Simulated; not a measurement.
## Pb chain started as a strip of triangles: period, moment and channels by functional

Aim: how far do the period, the moment and the conductance of the Pb chain started as a strip of triangles depend on the functional, the datasets and spin-orbit coupling, and at what cost?

Program: an electronic-structure code. Level of theory: DFT PBE, plane waves, PAW; relaxation of a chain's period, in the first sound run; inputs show where later runs differ. Results are calculated unless marked as measured.

## (1) The starting structure

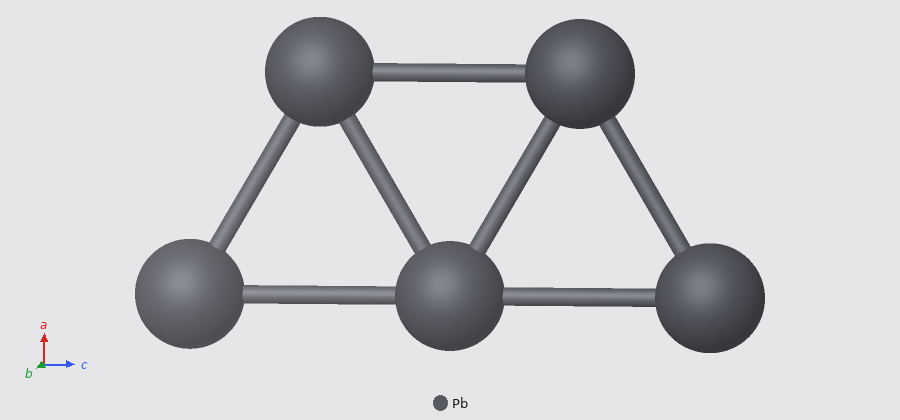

Start, viewed from the side, with the c axis across the page; lead dark grey. 1×1×2 cells are drawn. Some periodic images of atoms are drawn too.

The cell holds 2 atoms: 2 Pb. Cell: a = 9.000 Å, b = 7.500 Å, c = 2.857 Å, α = 90.0°, β = 90.0°, γ = 90.0°. Vacuum lies along a and b. The structure's axis is c.

## (2) Relaxation of atoms and period, level PBE, cutoff 420 eV

Band widths follow the bond lengths, so the chain is relaxed first. The atoms and the third cell vector are free; the box across stays fixed as vacuum. Moments are seeded so that a magnetic state can form if it lies lower. A Fermi-Dirac smearing is set since the result may be a metal. The pressure printed is a third of the stress's trace over the whole box, vacuum included; only the stress along the axis is relaxed.

Contents of input.yaml:

```yaml
crystal:
  lattice:
    - [9.0, 0.0, 0.0]
    - [0.0, 7.5, 0.0]
    - [0.0, 0.0, 2.85722]
  atoms:
    - { symbol: Pb, position: [0.364382222, 0.5, 0.0], spin: 0.5 }
    - { symbol: Pb, position: [0.635617778, 0.5, 0.5], spin: 0.5 }
magnetization:
  spin_polarized: true
kpoints:
  mp_grid: { grid: [1, 1, 28] }
scf:
  occupations: { method: fermi_dirac, width: 0.05 }
hamiltonian:
  xc: pbe
relax:
  cell: { fix: [a, b, alpha, beta, gamma] }
  max_steps: 60
```

Command:

```sh
$ dft run input.yaml --threads 4 --pin off --max-ram 8192MiB --backend cpu --events-out ev --progress --plain --runs-dir out
```

Numbers of over 12 decimals in the logs are rounded to 6 here.

Log:

```text
Engine: dft, aarch64-unknown-linux-gnu
Pseudopotentials: kind: paw
Pseudopotential: Pb, paw, valence charge 14, recommended cutoff 420 eV (normal), Pb.paw
Functional definition: PBE
  parameter kappa = 0.804
  parameter beta = 0.066725
  exchange = pbe_x(kappa = kappa, mu = beta*pi^2/3)
  correlation = pbe_c(beta = beta)
Crystal: 2 atoms, lattice volume = 192.862 Å³
Basis set: ecut = 420 eV, 3771 PW (Γ), exchange–correlation on 128×108×40 points (8 copies of the dense FFT grid, shifted against one another)
Bands: 19, of which v1, the nominal top of the filled ones, is band 14 counted from 1 (13 counted from 0)
Symmetry: 8 space group operations
Space group: Pmma (ITA 51), of the structure as read, at distance tolerance 5.8e-5 Å
Magnetic group: BNS 51.289 (UNI 387), of the structure as read, at distance tolerance 5.8e-5 Å
k-points: 15 of 28
Non-local potential: Pb, projectors of the file, l = 0: 2, l = 1: 2, l = 2: 2, l = 3: 2
PAW form: soft (Blöchl's): semilocal exchange-correlation on the pseudo side does not see the compensation charge
PAW one-centre angular grid: Pb, 590 points (default); XC on 64 Gauss nodes
Initial density: superposition of atomic densities (neutral atoms: chi_scale 0, normalization atom)
Starting moments: Σ|m| = 1 μB on 2 of 2 sites
Initial wavefunctions: pseudopotential atomic-orbital guess
Functional: x = pbe(κ = 0.804, μ = 0.219515), c = pbe(β = 0.066725)
iter 1 solved again at ethr=2.07e-3 eV; its pass at ethr=3.10e-3 eV (dr2=5.80e-1 eV) is discarded
SCF iter   1: F=—  HF=-23810.827097 eV  |F-HF|=—  |Δ(HF+E_count)|=         —  Δρ=1.25e-2 (↑1.25e-2 ↓1.13e-2)  dr2=5.89e-1  dr2_m=2.01e-1  M=0.148 μB ∫|m|=0.148 μB  β_m=0.30  ethr=2.07e-3  ⟨swp⟩=1.0  Hψ=4367  notcnv=0
preconditioner: auto → Resta (q_TF=auto, 1.978 Å⁻¹)  ε∞=1.7  [insulator: Δε(μ)=0.121 eV  Ē_g=17.150 eV  σ=0.050 eV  W_gap=0.50  n_scr=20 (ndim 8)  ℏωp=14.1 eV  f_vac=0.533  D(μ)=1.61/eV (n_scr^D=8)  ε∞_Penn≈1.7  vacuum switching on, ρ_ref=2.1e-2 e/Å³]
spin=Collinear: Resta preconditioning applied to the charge; magnetization (m = ρ↑ − ρ↓) channel mixes plain (no charge-response kernel on spin).
SCF iter   2: F=—  HF=-23810.720833 eV  |F-HF|=—  |Δ(HF+E_count)|=   1.06e-1  Δρ=8.78e-3 (↑8.78e-3 ↓7.95e-3)  dr2=1.98e-1  dr2_m=1.02e-1  M=0.107 μB ∫|m|=0.107 μB  β_m=0.30  ethr=2.07e-3  ⟨swp⟩=2.6  Hψ=727  notcnv=0
preconditioner: auto → LDOS  [metal: Δε(μ)=0.027 eV  Ē_g=17.000 eV  σ=0.050 eV  W_gap=0.13  n_scr=20 (ndim 8)  ℏωp=14.1 eV  f_vac=0.546  D(μ)=1.64/eV (n_scr^D=8)]
spin=Collinear: LDOS preconditioning applied to the charge; magnetization (m = ρ↑ − ρ↓) channel mixes plain (no charge-response kernel on spin).
SCF iter   3: F=—  HF=-23810.673592 eV  |F-HF|=—  |Δ(HF+E_count)|=   4.72e-2  Δρ=5.74e-3 (↑5.61e-3 ↓5.74e-3)  dr2=2.34e-2  dr2_m=5.38e-2  M=0.054 μB ∫|m|=0.055 μB  β_m=0.30  ethr=7.09e-4  ⟨swp⟩=3.5  Hψ=1073  notcnv=0
SCF iter   4: F=—  HF=-23810.677069 eV  |F-HF|=—  |Δ(HF+E_count)|=   3.48e-3  Δρ=4.12e-3 (↑3.75e-3 ↓4.12e-3)  dr2=1.97e-3  dr2_m=2.69e-2  M=0.045 μB ∫|m|=0.045 μB  β_m=0.30  ethr=8.35e-5  ⟨swp⟩=3.2  Hψ=1175  notcnv=0
SCF iter   5: F=—  HF=-23810.681161 eV  |F-HF|=—  |Δ(HF+E_count)|=   4.09e-3  Δρ=2.82e-3 (↑2.73e-3 ↓2.82e-3)  dr2=6.42e-4  dr2_m=1.35e-2  M=0.036 μB ∫|m|=0.036 μB  β_m=0.30  ethr=7.05e-6  ⟨swp⟩=2.8  Hψ=1085  notcnv=0
SCF iter   6: F=—  HF=-23810.683378 eV  |F-HF|=—  |Δ(HF+E_count)|=   2.22e-3  Δρ=2.01e-3 (↑2.01e-3 ↓1.92e-3)  dr2=5.18e-5  dr2_m=6.81e-3  M=0.029 μB ∫|m|=0.029 μB  β_m=0.30  ethr=2.29e-6  ⟨swp⟩=2.0  Hψ=792  notcnv=0
SCF iter   7: F=—  HF=-23810.684471 eV  |F-HF|=—  |Δ(HF+E_count)|=   1.09e-3  Δρ=1.40e-3 (↑1.39e-3 ↓1.40e-3)  dr2=5.30e-6  dr2_m=3.44e-3  M=0.023 μB ∫|m|=0.023 μB  β_m=0.30  ethr=1.85e-7  ⟨swp⟩=2.5  Hψ=1113  notcnv=0
Mixer restart at iter 7: flushing history
spin-set hold released at iteration 7 (site moments contracting): the magnetisation degrees of freedom join the quasi-Newton model from the next iteration; the mixer history was flushed
SCF iter   8: F=—  HF=-23810.685030 eV  |F-HF|=—  |Δ(HF+E_count)|=   5.59e-4  Δρ=9.93e-4 (↑9.93e-4 ↓9.93e-4)  dr2=3.08e-6  dr2_m=1.74e-3  M=0.018 μB ∫|m|=0.018 μB  β_m=0.65  ethr=1.89e-8  ⟨swp⟩=2.3  Hψ=821  notcnv=0
SCF iter   9: F=—  HF=-23810.685692 eV  |F-HF|=—  |Δ(HF+E_count)|=   6.62e-4  Δρ=4.80e-5 (↑4.80e-5 ↓4.62e-5)  dr2=2.76e-7  dr2_m=3.90e-6  M=0.004 μB ∫|m|=0.005 μB  β_m=0.82  ethr=1.10e-8  ⟨swp⟩=3.0  Hψ=1105  notcnv=0
SCF iter  10: F=—  HF=-23810.685697 eV  |F-HF|=—  |Δ(HF+E_count)|=   5.25e-6  Δρ=2.37e-5 (↑2.37e-5 ↓2.24e-5)  dr2=5.07e-8  dr2_m=9.34e-7  M=0.002 μB ∫|m|=0.002 μB  β_m=0.91  ethr=3.57e-10  ⟨swp⟩=5.9  Hψ=2431  notcnv=0
SCF iter  11: F=—  HF=-23810.685701 eV  |F-HF|=—  |Δ(HF+E_count)|=   4.14e-6  Δρ=5.29e-6 (↑3.46e-6 ↓5.29e-6)  dr2=1.88e-7  dr2_m=1.06e-8  M=0.000 μB ∫|m|=0.000 μB  β_m=0.76  ethr=1.81e-10  ⟨swp⟩=5.9  Hψ=2409  notcnv=0
SCF iter  12: F=—  HF=-23810.685701 eV  |F-HF|=—  |Δ(HF+E_count)|=   7.30e-9  Δρ=1.52e-6 (↑1.52e-6 ↓1.19e-6)  dr2=2.99e-9  dr2_m=3.01e-9  M=0.000 μB ∫|m|=0.000 μB  β_m=0.86  ethr=1.81e-10  ⟨swp⟩=2.9  Hψ=2191  notcnv=0
SCF iter  13: F=—  HF=-23810.685701 eV  |F-HF|=—  |Δ(HF+E_count)|=   1.09e-8  Δρ=3.69e-7 (↑3.69e-7 ↓3.09e-7)  dr2=3.57e-10  dr2_m=1.03e-10  M=0.000 μB ∫|m|=0.000 μB  β_m=0.77  ethr=1.07e-11  ⟨swp⟩=3.9  Hψ=1606  notcnv=0
SCF iter  14: F=-23810.685701 eV  HF=-23810.685701 eV  |F-HF|=1.09e-11  |Δ(HF+E_count)|=  2.62e-10  Δρ=5.42e-8 (↑5.38e-8 ↓5.42e-8)  dr2=9.64e-12  dr2_m=4.00e-12  M=0.000 μB ∫|m|=0.000 μB  ethr=1.27e-12  ⟨swp⟩=3.0  Hψ=1191  notcnv=0
WARN: the starting moments were not kept: the SCF closed with an absolute magnetisation of 3.9e-6 μB, where they sum to 1 μB in size (2 sites). That is at most 0.1 of that sum. Measured as dr2_m measures the in/out step, that magnetisation stands 1.0e-12 eV from none, at or under the dr2_threshold of 1.0e-7 eV: it is no larger than a step whose dr2_m would equal this threshold. The system may hold no moment; this SCF [...]
SCF 1 converged in 14 iterations: F = -23810.685701 eV  dr2 = 9.64e-12
  greatest PAW one-centre occupation: 0.978 electrons in one spin orbital (limit 2), on the Pb atom at site 1 (counted from 0), in its partial waves of l = 2
relax step   1: F+E_penalty+E_count = -23810.68570144 eV  Δ(F+E_penalty+E_count) = +0.000e0 eV  max|allowed force component| = 2.869e0 eV/Å  Δτ_max = 0.0000 Å  P = +4.863 GPa  Ω = 192.862 Å³  fix = [a, b, alpha, beta, gamma]  reactions: a +5.161, b +0.355 GPa  (14 SCF iters, dr2 threshold 1.00e-7 eV, accepted)
Crystal: 2 atoms, lattice volume = 198.527 Å³
[...]
SCF 3 converged in 7 iterations: F = -23811.536522 eV  dr2 = 3.38e-10
  greatest PAW one-centre occupation: 0.979 electrons in one spin orbital (limit 2), on the Pb atom at site 1 (counted from 0), in its partial waves of l = 2
relax step   3: F+E_penalty+E_count = -23811.53652236 eV  Δ(F+E_penalty+E_count) = -1.520e-1 eV  max|allowed force component| = 3.937e-2 eV/Å  Δτ_max = 0.0047 Å  P = +0.514 GPa  Ω = 205.785 Å³  energy of the carried Pulay correction = -5.974e-4 eV  fix = [a, b, alpha, beta, gamma]  reactions: a -0.998, b +0.369 GPa  (7 SCF iters, dr2 threshold 2.00e-7 eV, accepted)
[...]
relax step   4: F+E_penalty+E_count = -23811.59103456 eV  Δ(F+E_penalty+E_count) = -5.451e-2 eV  max|allowed force component| = 4.006e-2 eV/Å  Δτ_max = 0.0139 Å  P = -0.028 GPa  Ω = 212.683 Å³  energy of the carried Pulay correction = -8.913e-4 eV  fix = [a, b, alpha, beta, gamma]  reactions: a -0.921, b +0.353 GPa  (8 SCF iters, dr2 threshold 2.00e-7 eV, accepted)
[...]
relax step   5: F+E_penalty+E_count = -23811.59560049 eV  Δ(F+E_penalty+E_count) = -4.566e-3 eV  max|allowed force component| = 2.992e-2 eV/Å  Δτ_max = 0.0074 Å  P = -0.121 GPa  Ω = 214.767 Å³  energy of the carried Pulay correction = -9.770e-4 eV  fix = [a, b, alpha, beta, gamma]  reactions: a -0.869, b +0.343 GPa  (7 SCF iters, dr2 threshold 2.00e-7 eV, accepted)
[...]
relax step   6: F+E_penalty+E_count = -23811.59635487 eV  Δ(F+E_penalty+E_count) = -7.544e-4 eV  max|allowed force component| = 3.128e-2 eV/Å  Δτ_max = 0.0133 Å  P = -0.116 GPa  Ω = 216.184 Å³  energy of the carried Pulay correction = -1.034e-3 eV  fix = [a, b, alpha, beta, gamma]  reactions: a -0.708, b +0.334 GPa  (7 SCF iters, dr2 threshold 6.68e-8 eV, accepted)
[...]
relax step   7: F+E_penalty+E_count = -23811.59649494 eV  Δ(F+E_penalty+E_count) = -1.401e-4 eV  max|allowed force component| = 2.212e-3 eV/Å  Δτ_max = 0.0048 Å  P = -0.153 GPa  Ω = 216.198 Å³  energy of the carried Pulay correction = -1.035e-3 eV  fix = [a, b, alpha, beta, gamma]  reactions: a -0.785, b +0.335 GPa  (6 SCF iters, dr2 threshold 6.12e-8 eV, accepted)
Basis set: ecut = 420 eV, 4237 PW (Γ), exchange–correlation on 128×108×48 points (8 copies of the dense FFT grid, shifted against one another)
Initial wavefunctions: pseudopotential atomic-orbital guess (no wavefunctions were taken with the density)
iter 1 solved again at ethr=1.13e-7 eV; its pass at ethr=3.10e-3 eV (dr2=3.16e-5 eV) is discarded
SCF iter   1: F=—  HF=-23811.597869 eV  |F-HF|=—  |Δ(HF+E_count)|=         —  Δρ=2.90e-5 (↑2.90e-5 ↓2.90e-5)  dr2=9.54e-7  dr2_m=2.51e-11  M=-0.000 μB ∫|m|=0.000 μB  β_m=0.30  ethr=1.13e-7  ⟨swp⟩=3.7  Hψ=5198  notcnv=0
preconditioner: auto → Resta (q_TF=auto, 1.941 Å⁻¹)  ε∞=1.7  [insulator: Δε(μ)=0.314 eV  Ē_g=16.085 eV  σ=0.050 eV  W_gap=0.57  n_scr=20 (ndim 8)  ℏωp=13.4 eV  f_vac=0.543  D(μ)=1.81/eV (n_scr^D=8)  ε∞_Penn≈1.7  vacuum switching on, ρ_ref=1.9e-2 e/Å³]
spin=Collinear: Resta preconditioning applied to the charge; magnetization (m = ρ↑ − ρ↓) channel mixes plain (no charge-response kernel on spin).
SCF iter   2: F=—  HF=-23811.597885 eV  |F-HF|=—  |Δ(HF+E_count)|=   1.54e-5  Δρ=2.05e-5 (↑2.05e-5 ↓2.05e-5)  dr2=4.53e-7  dr2_m=1.53e-11  M=-0.000 μB ∫|m|=0.000 μB  β_m=0.61  ethr=3.41e-9  ⟨swp⟩=2.7  Hψ=722  notcnv=0
SCF iter   3: F=—  HF=-23811.597913 eV  |F-HF|=—  |Δ(HF+E_count)|=   2.82e-5  Δρ=1.89e-6 (↑1.89e-6 ↓1.88e-6)  dr2=7.33e-9  dr2_m=9.32e-13  M=-0.000 μB ∫|m|=0.000 μB  β_m=0.62  ethr=1.62e-9  ⟨swp⟩=2.7  Hψ=1114  notcnv=0
SCF iter   4: F=—  HF=-23811.597913 eV  |F-HF|=—  |Δ(HF+E_count)|=   4.18e-7  Δρ=2.73e-7 (↑2.70e-7 ↓2.73e-7)  dr2=8.58e-10  dr2_m=2.11e-13  M=-0.000 μB ∫|m|=0.000 μB  β_m=0.56  ethr=2.62e-11  ⟨swp⟩=2.2  Hψ=1000  notcnv=0
SCF iter   5: F=—  HF=-23811.597909 eV  |F-HF|=—  |Δ(HF+E_count)|=   4.87e-6  Δρ=1.39e-7 (↑1.39e-7 ↓1.36e-7)  dr2=8.22e-11  dr2_m=1.04e-13  M=-0.000 μB ∫|m|=0.000 μB  β_m=0.73  ethr=3.07e-12  ⟨swp⟩=3.0  Hψ=1116  notcnv=0
SCF iter   6: F=-23811.597909 eV  HF=-23811.597909 eV  |F-HF|=4.00e-11  |Δ(HF+E_count)|=  4.04e-10  Δρ=2.24e-8 (↑2.24e-8 ↓2.13e-8)  dr2=2.75e-12  dr2_m=1.14e-14  M=-0.000 μB ∫|m|=0.000 μB  ethr=1.00e-12  ⟨swp⟩=6.1  Hψ=2501  notcnv=0
the starting moments were not kept: the SCF closed with an absolute magnetisation of 2.8e-7 μB, where they sum to 1 μB in size (2 sites). That is at most 0.1 of that sum. Measured as dr2_m measures the in/out step, that magnetisation stands 3.1e-15 eV from none, at or under the dr2_threshold of 2.0e-11 eV: it is no larger than a step whose dr2_m would equal this threshold.
SCF 8 converged in 6 iterations: F = -23811.597909 eV  dr2 = 2.75e-12
relax step   8: F+E_penalty+E_count = -23811.59790862 eV  Δ(F+E_penalty+E_count) = -1.414e-3 eV  max|allowed force component| = 2.366e-3 eV/Å  Δτ_max = 0.0000 Å  P = -0.144 GPa  Ω = 216.198 Å³  fix = [a, b, alpha, beta, gamma]  reactions: a -0.785, b +0.336 GPa  stress off target by 1.57e-2 GPa on what of the cell is left free  SCF on the basis re-selected at this cell (its energy is not comparable with the rows above)  (6 SCF iters)
basis re-selected at this cell: Δ(F+E_penalty+E_count) = -1.414e-3 eV, ΔP = +0.009 GPa vs the last step (what re-selecting the basis moved, of the pressure what is left beyond the Pulay correction that the steps carried, after the strain that the cell walked since its last selection, with what the two solves' SCF thresholds leave and, on support functions, any second-order correction that the steps lacked; it is no measure of the basis error at this ecutwfc). The dense FFT grid was sized anew with the basis: this SCF ran on 64×54×24 points, the steps before it on 64×54×20, so part of this shift can come from that change (see relax.cell in the input reference). [rest of the remark cut]
SCF converged after 6 iterations
Magnetization: -0.0000 μB (14.0000 up, 14.0000 down)
Absolute magnetization: 0.0000 μB (∫|ρ↑−ρ↓|, with the PAW one-centre terms)
Spin contamination: 0.0000 ħ² per cell (⟨S²⟩ above its minimum at these occupations)
Per-site moments (μB) at R_I (Å): [(-4.6018928249568464e-8, 1.317114), (-4.6018928224573846e-8, 1.317114)]
Free energy (F): -23811.597909 eV
Harris-Foulkes:  -23811.597909 eV  (|F-HF|=4.00e-11)
Internal energy: -23811.584197 eV  (E = F + TS)
E sigma→0 (E₀):  -23811.591053 eV
Entropy (-TS):   -0.013712 eV (-6.856 meV/atom)
Fermi energy:    0.201309 eV
--- Per-component energies (eV) ---
  E_band       = -365.563493
  E_kinetic    = 576.166987
  E_local      = -5051.606630  (includes V_loc(G=0)·N_el)
  E_nonlocal   = 699.026513
  E_hartree    = 2171.523714
  E_xc         = -439.168785
  E_vxc        = -261.655058  (∫ρ·V_xc dr)
  E_paw        = -20811.716498  (= ΣΔE_a)
  E_vpaw       = -670.542776  (= ΣTr[D̂ρ^β])
  E_aug_tail   = 0.000096  (compensation charges beyond the density's cutoff)
  E_ewald      = -955.809594
  E_smearing   = -0.013712  (= −TS)
  E_closure    = -0.000000  (closes the sum)
  Σ components = -23811.597909   (vs F -23811.597909, Δ=0.00e0)
--- Forces (eV/Å), atoms counted from 1 ---
  atom   1  Pb     0.00236614     0.00000000     0.00000000
  atom   2  Pb    -0.00236614     0.00000000     0.00000000
  max |Σ_I F_I| component: 4.34e-19 eV/Å
--- Stress (GPa, compression-positive) ---
       -0.784823       0.000000       0.000000
        0.000000       0.336057       0.000000
        0.000000       0.000000       0.015701
  P = ⅓ Tr σ = -0.1444 GPa (-1.444 kbar)
--- Relaxed structure (7 steps of the walk, 7 accepted, 1 SCFs on fresh bases) ---
  F+E_penalty+E_count = -23811.59790862 eV   max|allowed force component| = 2.366e-3 eV/Å   (the final SCF, on the basis selected at the relaxed cell)
  cell:  # Å, volume = 216.1982 Å³
    - [9.0, 0.0, 0.0]
    - [0.0, 7.5, 0.0]
    - [0.0, 0.0, 3.202936]
  atoms:
    - { symbol: Pb, position: [0.346536, 0.5, 0.0] }
    - { symbol: Pb, position: [0.653464, 0.5, 0.5] }
```

It took 16 s on 4 threads of Arm Neoverse V2, shared host; peak memory 0.53 GiB.

Step by step:

```csv
step,energy less that of the first step (eV),largest force component (eV/Å),pressure (GPa),volume (Å³)
1,0.0000,2.8687,4.86,192.86
2,-0.6988,0.0516,1.37,198.53
3,-0.8508,0.0394,0.51,205.79
4,-0.9053,0.0401,-0.03,212.68
5,-0.9099,0.0299,-0.12,214.77
6,-0.9107,0.0313,-0.12,216.18
7,-0.9108,0.0022,-0.15,216.20
8*,-0.9122,0.0024,-0.14,216.20
```

Relaxation steps marked * repeat the geometry before them on a plane-wave basis chosen anew for their cell, so energy and pressure can jump there.

The run keeps the 8 symmetry operations that it works with, so distortions that break them were not tested.

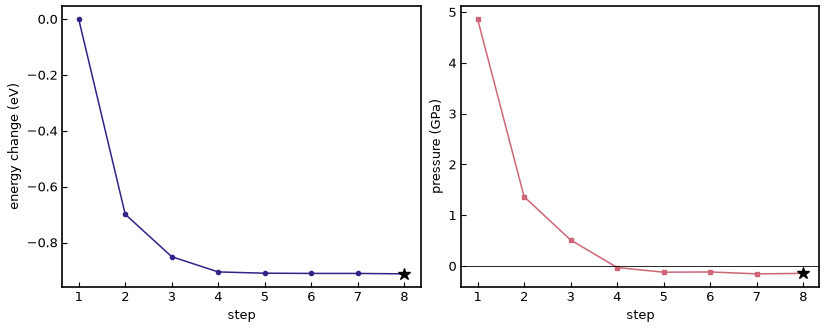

Energy and pressure along the relaxation. Stars mark steps on a basis chosen anew.

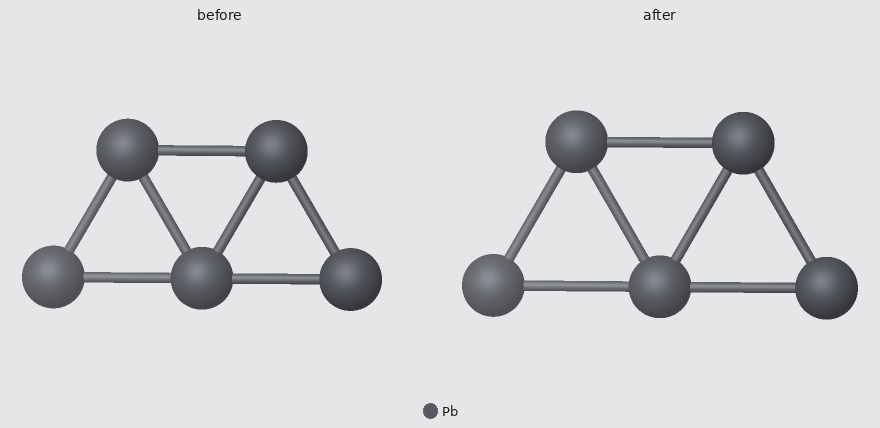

Before and after, at one scale.

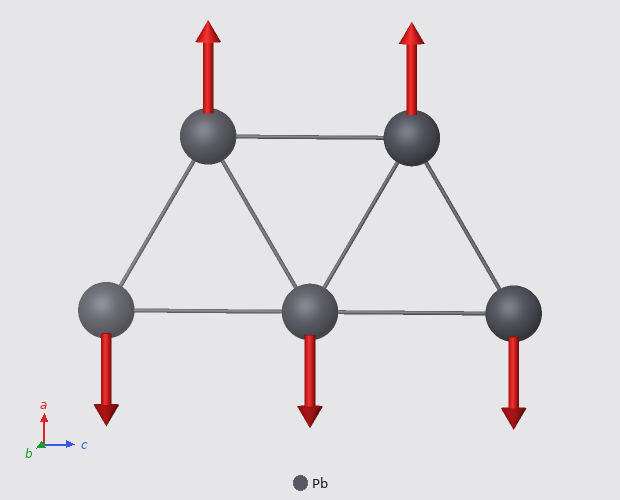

Displacements in the relaxation, exaggerated, measured against the changing cell; the longest in the cell stands for 0.16 Å. 1×1×2 cells are drawn. Some periodic images of atoms are drawn too.

```csv
cell as run,before,after,change
c (Å),2.857,3.203,+12.1 %
```

The atoms that moved most (Å, along periodic axes as changes of fractional coordinates times the final cell, across vacuum about the mean position):

```csv
atom,dx,dy,dz,length
Pb1,-0.161,0.000,0.000,0.161
Pb2,0.161,0.000,0.000,0.161
```

Final coordinates:

```xyz
2
Lattice="9.0000 0.0000 0.0000 0.0000 7.5000 0.0000 0.0000 0.0000 3.2029" Properties=species:S:1:pos:R:3
Pb    3.1188    3.7500    0.0000
Pb    5.8812    3.7500    1.6015
```

Numbers from this step:

* energy at zero smearing: -23811.5911 eV
* cell length along the wire: 3.203 Å

The cell's length comes to 3.203 Å with no moment. That is +12 % against the start, more than a small adjustment.

The cell grew by 12.1 % in its periodic edges. From the first step to the last the energy fell by 0.912 eV, across changes of basis, and the largest move was 0.16 Å (Pb1 and 1 other atom alike).

[end of part 1 of 3]

[Logs are printed without paths, hosts, clocks, repeated set-up lines and the standing remarks that a program may print on its own settings, such as how far it seeks lower states.]

[Hosts, paths, dates, database ids (printed as entryN), source tags and the programs' standing remarks are cut or masked in the printed files.]
